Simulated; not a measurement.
## Run report: C2H8AlN, nudged elastic band (part 2 of 2)

Continued. System: C2H8AlN. Method: RHF/STO-3G. It belongs to a series of runs on one base structure; here: band between the two ends.

Geometry of the input (Å):
```
C  -1.1647  1.0398  0.0717
C  0.1702  0.7855  0.8058
Al 1.1705  -0.7228  0.2072
N  0.5502  -1.6900  -1.0669
H  -1.8402  0.1940  0.1720
H  -1.6799  1.9138  0.4635
H  -1.0079  1.2061  -0.9912
H  0.7762  1.6834  0.7215
H  -0.0437  0.6853  1.8664
H  2.4672  -1.0990  0.7965
H  -0.3269  -1.5411  -1.5569
H  1.0060  -2.5103  -1.4556
```

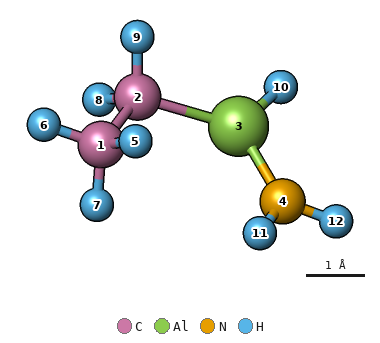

*The input geometry (ball-and-stick view, seen at a tilt; atoms are numbered from 1 in the order of the input). Sticks mark near contacts.*

```
Total energy: -10129.67734273 eV, -372.2587762035 hartree
Atom 0 at    -1.119978     1.245353     0.090699 Å, force    -0.000980    -0.003858    -0.002156 eV/Å
Atom 1 at     0.086050     0.681826     0.876296 Å, force    -0.000141     0.001833    -0.000287 eV/Å
Atom 2 at     1.120146    -0.588829    -0.093586 Å, force    -0.004854     0.005008    -0.007501 eV/Å
Atom 3 at     0.287397    -1.957809    -0.871194 Å, force    -0.001306    -0.004233     0.008696 eV/Å
Atom 4 at    -1.785841     0.448807    -0.231332 Å, force     0.000146    -0.000330     0.000216 eV/Å
Atom 5 at    -1.703766     1.937870     0.692311 Å, force    -0.000170     0.000202     0.002150 eV/Å
Atom 6 at    -0.799500     1.783408    -0.798435 Å, force    -0.000313    -0.000445    -0.000009 eV/Å
Atom 7 at     0.698176     1.515657     1.205558 Å, force     0.001050     0.000507    -0.000638 eV/Å
Atom 8 at    -0.297661     0.221561     1.782880 Å, force     0.001939     0.001392     0.001840 eV/Å
Atom 9 at     2.586495    -0.451775    -0.195985 Å, force     0.003038    -0.002761     0.004071 eV/Å
Atom 10 at     0.416607    -2.011744    -1.887607 Å, force     0.004397     0.004042    -0.003410 eV/Å
Atom 11 at     0.588873    -2.879525    -0.535605 Å, force    -0.002806    -0.001357    -0.002971 eV/Å
Dipole moment:     0.320055    -0.060540    -0.042427 e Å
this run last wrote the band of iteration 13 to [file]; this run last wrote the band within `neb.f_tol` of iteration 12 to [file]
```

**The last band as extended XYZ (Å, eV, eV/Å)**
```
12
Properties=species:S:1:pos:R:3:forces:R:3 image=0 energy=-10130.16839
C    -1.1647    1.0398    0.0717    0.0005  -0.0010   0.0000
C     0.1702    0.7855    0.8058   -0.0013   0.0003  -0.0004
Al    1.1705   -0.7228    0.2072    0.0001   0.0011  -0.0002
N     0.5502   -1.6900   -1.0669   -0.0002   0.0002  -0.0001
H    -1.8402    0.1940    0.1720    0.0002   0.0008  -0.0002
H    -1.6799    1.9138    0.4635    0.0002  -0.0004   0.0000
H    -1.0079    1.2061   -0.9912   -0.0001   0.0001   0.0009
H     0.7762    1.6834    0.7215    0.0001  -0.0008  -0.0001
H    -0.0437    0.6853    1.8664    0.0007  -0.0001  -0.0004
H     2.4672   -1.0990    0.7965   -0.0020   0.0005  -0.0005
H    -0.3269   -1.5411   -1.5569    0.0034  -0.0003   0.0018
H     1.0060   -2.5103   -1.4556   -0.0016  -0.0005  -0.0010
12
Properties=species:S:1:pos:R:3:forces:R:3 image=1 energy=-10130.16460
C    -1.1222    1.1088    0.0193    0.0006  -0.0012  -0.0018
C     0.1316    0.7393    0.8426   -0.0012  -0.0010   0.0032
Al    1.2041   -0.6675    0.1317    0.0007   0.0031  -0.0036
N     0.5069   -1.7778   -0.9751    0.0008  -0.0010  -0.0012
H    -1.7930    0.2600   -0.0860   -0.0003  -0.0015   0.0029
H    -1.6876    1.9122    0.4860    0.0007   0.0000  -0.0006
H    -0.8571    1.4397   -0.9819   -0.0017  -0.0030  -0.0014
H     0.7302    1.6372    0.9651    0.0005   0.0008  -0.0017
H    -0.1945    0.4744    1.8451    0.0015   0.0023   0.0011
H     2.6169   -0.8567    0.5034   -0.0010  -0.0033   0.0047
H    -0.4493   -1.7613   -1.3170   -0.0001   0.0033  -0.0002
H     0.9911   -2.5636   -1.3993   -0.0006   0.0014  -0.0016
12
Properties=species:S:1:pos:R:3:forces:R:3 image=2 energy=-10130.14072
C    -1.1042    1.2179    0.0065    0.0078  -0.0012  -0.0131
C     0.0841    0.6900    0.8407   -0.0054  -0.0053   0.0055
Al    1.2012   -0.6224    0.0234    0.0104  -0.0064   0.0102
N     0.5149   -1.9078   -0.8846    0.0174   0.0280  -0.0175
H    -1.7650    0.4126   -0.3041    0.0065  -0.0126  -0.0034
H    -1.7034    1.9277    0.5726    0.0016  -0.0040  -0.0155
H    -0.7653    1.7280   -0.8918    0.0030  -0.0137  -0.0138
H     0.6801    1.5432    1.1504   -0.0049   0.0053  -0.0051
H    -0.3205    0.2743    1.7602    0.0017   0.0057   0.0022
H     2.6649   -0.6207    0.1893    0.0075  -0.0207   0.0385
H    -0.4445   -1.9853   -1.2068   -0.0707  -0.0122   0.0958
H     1.0347   -2.7127   -1.2217    0.0251   0.0372  -0.0839
12
Properties=species:S:1:pos:R:3:forces:R:3 image=3 energy=-10129.85029
C    -1.1218    1.2525    0.0512    0.0020   0.0180  -0.0069
C     0.0812    0.6922    0.8402   -0.0092   0.0005  -0.0165
Al    1.1573   -0.6119   -0.0382    0.0178  -0.0289   0.0284
N     0.4139   -2.0004   -0.7983    0.0934   0.0043   0.0314
H    -1.7891    0.4577   -0.2719    0.0001  -0.0076  -0.0094
H    -1.7067    1.9438    0.6539    0.0016  -0.0069  -0.0247
H    -0.7986    1.7924   -0.8354   -0.0109  -0.0020  -0.0225
H     0.6892    1.5278    1.1730   -0.0074   0.0138  -0.0300
H    -0.3080    0.2391    1.7495    0.0109   0.0158  -0.0168
H     2.6290   -0.5356    0.0163    0.0166  -0.0546   0.1242
H    -0.1030   -1.9368   -1.6731   -0.2769   0.0443   0.1164
H     0.9335   -2.8759   -0.8331    0.1621   0.0031  -0.1736
12
Properties=species:S:1:pos:R:3:forces:R:3 image=4 energy=-10129.67734
C    -1.1200    1.2454    0.0907   -0.0010  -0.0039  -0.0022
C     0.0861    0.6818    0.8763   -0.0001   0.0018  -0.0003
Al    1.1201   -0.5888   -0.0936   -0.0049   0.0050  -0.0075
N     0.2874   -1.9578   -0.8712   -0.0013  -0.0042   0.0087
H    -1.7858    0.4488   -0.2313    0.0001  -0.0003   0.0002
H    -1.7038    1.9379    0.6923   -0.0002   0.0002   0.0022
H    -0.7995    1.7834   -0.7984   -0.0003  -0.0004   0.0000
H     0.6982    1.5157    1.2056    0.0010   0.0005  -0.0006
H    -0.2977    0.2216    1.7829    0.0019   0.0014   0.0018
H     2.5865   -0.4518   -0.1960    0.0030  -0.0028   0.0041
H     0.4166   -2.0117   -1.8876    0.0044   0.0040  -0.0034
H     0.5889   -2.8795   -0.5356   -0.0028  -0.0014  -0.0030
12
Properties=species:S:1:pos:R:3:forces:R:3 image=5 energy=-10129.77927
C    -1.1072    1.2435    0.0950    0.0205  -0.0093   0.0253
C     0.0746    0.6486    0.8984   -0.0115  -0.0249  -0.0006
Al    1.1318   -0.5547   -0.1335    0.0241   0.0178  -0.0117
N     0.3594   -1.9183   -0.9334    0.0144   0.0416  -0.0509
H    -1.7780    0.4635   -0.2557    0.0031  -0.0084   0.0047
H    -1.6937    1.9354    0.6944   -0.0053  -0.0013   0.0129
H    -0.7604    1.7909   -0.7785    0.0084  -0.0011   0.0077
H     0.6808    1.4718    1.2640   -0.0064  -0.0089   0.0196
H    -0.3344    0.1659    1.7809   -0.0004  -0.0261   0.0037
H     2.5741   -0.3173   -0.3327   -0.0069   0.0766  -0.0883
H     0.7261   -2.1976   -1.8439    0.1841  -0.1033   0.0138
H     0.2039   -2.7869   -0.4208   -0.2241   0.0472   0.0639
12
Properties=species:S:1:pos:R:3:forces:R:3 image=6 energy=-10130.03262
C    -1.0963    1.2385    0.0891   -0.0005  -0.0163   0.0174
C     0.0640    0.6185    0.9054    0.0005  -0.0112  -0.0062
Al    1.1631   -0.5291   -0.1495    0.0266   0.0215  -0.0153
N     0.5096   -1.9423   -0.8895    0.0998  -0.0128   0.0175
H    -1.7696    0.4717   -0.2855   -0.0027  -0.0024  -0.0002
H    -1.6880    1.9284    0.6862    0.0025  -0.0142   0.0140
H    -0.7276    1.7943   -0.7704    0.0056  -0.0031   0.0166
H     0.6563    1.4341    1.3094   -0.0052  -0.0245   0.0242
H    -0.3658    0.1105    1.7632   -0.0019  -0.0391  -0.0089
H     2.5724   -0.2090   -0.4328   -0.0026   0.0888  -0.1044
H     0.9412   -2.3956   -1.6894    0.1414  -0.1357   0.0994
H    -0.1823   -2.5751   -0.5022   -0.2634   0.1490  -0.0540
12
Properties=species:S:1:pos:R:3:forces:R:3 image=7 energy=-10130.15903
C    -1.0940    1.2572    0.0778   -0.0022   0.0003   0.0044
C     0.0586    0.5963    0.8696    0.0019   0.0000  -0.0040
Al    1.1986   -0.4994   -0.1963    0.0019  -0.0016   0.0021
N     0.5643   -1.9743   -0.8023    0.0007  -0.0001  -0.0004
H    -1.7324    0.5120   -0.3906    0.0002   0.0001  -0.0005
H    -1.7253    1.8669    0.7197   -0.0013   0.0002  -0.0004
H    -0.7165    1.9044   -0.7104    0.0013   0.0001   0.0011
H     0.6247    1.3850    1.3553   -0.0002  -0.0002  -0.0002
H    -0.3842    0.0130    1.6719   -0.0015  -0.0002  -0.0014
H     2.5905   -0.1523   -0.5312   -0.0002   0.0009  -0.0020
H     1.0669   -2.6356   -1.3871    0.0004  -0.0014   0.0024
H    -0.3743   -2.3285   -0.6425   -0.0009   0.0019  -0.0010
12
Properties=species:S:1:pos:R:3:forces:R:3 image=8 energy=-10130.16011
C    -1.0625    1.3505    0.0635    0.0051   0.0024   0.0005
C    -0.0048    0.5448    0.8543   -0.0053  -0.0017   0.0014
Al    1.1494   -0.4971   -0.2494   -0.0081   0.0012  -0.0031
N     0.6216   -2.0597   -0.7235    0.0143  -0.0015  -0.0031
H    -1.7104    0.6964   -0.5153    0.0048  -0.0012   0.0014
H    -1.6998    1.9338    0.7238   -0.0011   0.0006   0.0002
H    -0.5966    2.0457   -0.6309    0.0001   0.0003  -0.0002
H     0.5672    1.2470    1.4532   -0.0008   0.0009  -0.0016
H    -0.5326   -0.0878    1.5618   -0.0006  -0.0026   0.0006
H     2.4633   -0.0318   -0.7258   -0.0001  -0.0009  -0.0011
H     1.1411   -2.7028   -1.3140   -0.0054   0.0023   0.0032
H    -0.2590   -2.4943   -0.4637   -0.0030   0.0002   0.0018
```

**Summary**

- outcome: converged
- highest image above the start: 0.491 eV
- highest image above the end: 0.483 eV
- hardware: 1 thread of Intel Xeon (Sapphire Rapids), 64 GiB of memory available, shared host
- wall time: 51 s
- peak memory: 0.098 GiB

**Notes**

Whether the highest image is a saddle point, and of what order, was not checked.
